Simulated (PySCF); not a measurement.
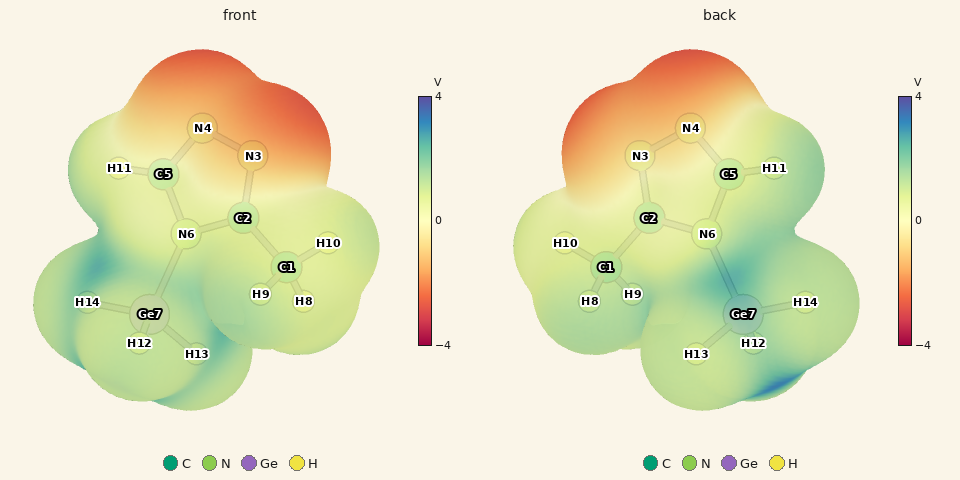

The picture shows: C3H7GeN3 (SMILES Cc1nnc[n]1[GeH3]). The molecular electrostatic potential painted on the density surface at 0.004 e/bohr³, seen from the front and from behind; the colour scale runs from red (negative) to blue (positive).

Geometry: GFN2-xTB.

Method: CAM-B3LYP/def2-SVPD, SCF density, gas phase in PySCF.

Input file:

```
{"job": {"kind": "uv", "xc": "CAM-B3LYP", "basis": "def2-SVPD", "nstates": 8, "ntriplets": 3}, "charge": 0, "multiplicity": 1}
C      1.712579    -0.807511     0.146554
C      0.932705     0.435968    -0.045383
N      1.407017     1.631183    -0.208066
N      0.367974     2.478420    -0.351801
C     -0.715251     1.781038    -0.273064
N     -0.443457     0.451480    -0.074824
Ge    -1.614519    -0.951917     0.106390
H      1.502857    -1.511541    -0.660999
H      1.446313    -1.277760     1.095073
H      2.771088    -0.565166     0.148296
H     -1.712524     2.167650    -0.349538
H     -1.349700    -1.579623     1.435187
H     -1.334699    -1.906632    -1.007287
H     -2.971059    -0.346063     0.017296
```

Launched as:

```sh
OMP_NUM_THREADS=1 python probes_run.py task.json out
```

Q: Which sites attract a positive test charge, and which a negative one?

A: A positive charge is drawn to the negative regions and a negative charge to the positive ones. The most negative region (about −2.7 V) lies over N3 and N4, the most positive (about +3.1 V) over Ge7.

Q: How polar is the molecule by this calculation?

A: Its dipole moment is 6.36 D.

Timing: the TDDFT CAM-B3LYP/def2-SVPD run behind this (14 atoms in its input) needed 49 s (wall time) on one thread of Arm Neoverse V2, with a peak memory of 1 GiB. The host was shared, so the time is rough.
